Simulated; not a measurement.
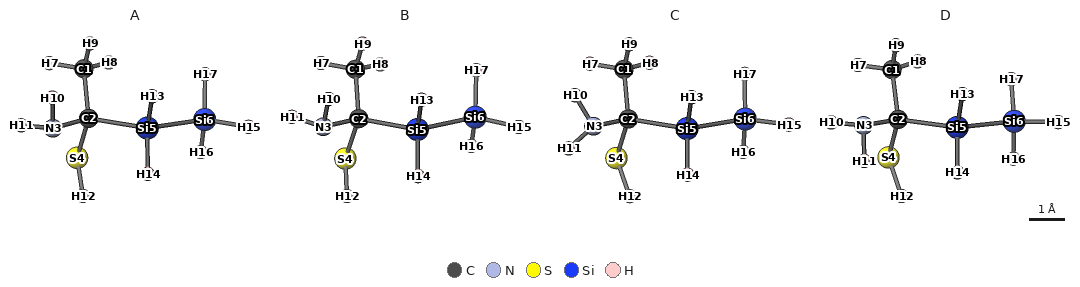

4 geometries from a converged minimum-energy path of C₂H₁₁NSSi₂, shuffled. A ball-and-stick model, seen at a tilt.

Theory: RKS r2SCAN/STO-3G. Set-up: 5 movable images; climbing image; force threshold 0.05 eV/Å; iteration limit 60; starting path by image-dependent pair potential.

### Which frame is the transition state?

C. In order along the path, whose images run from 0 to 6: B (image 0, 0.0 kJ/mol), A (image 1, +1.5 kJ/mol), C (image 3, +12.4 kJ/mol), D (image 6, −4.7 kJ/mol). The motion is a rotation about the C2–N3 bond by about 115°. No bond forms or breaks between the ends. Among the angles between lasting bonds that change up to the highest image: N3–C2–S4 107.1° → 110.9°, C1–C2–N3 112.0° → 109.9°.

Limits of the set-up: STO-3G is a minimal basis, so the numbers are rough.

Wall times: r2SCAN/STO-3G path search (17 atoms), 1.8 min; r2SCAN/STO-3G vibrational analysis, 3.7 min. They ran on one thread of AMD EPYC 9R45 (Zen 5). This isn't a like-for-like benchmark. The hosts were shared with other jobs. The program was a development build.
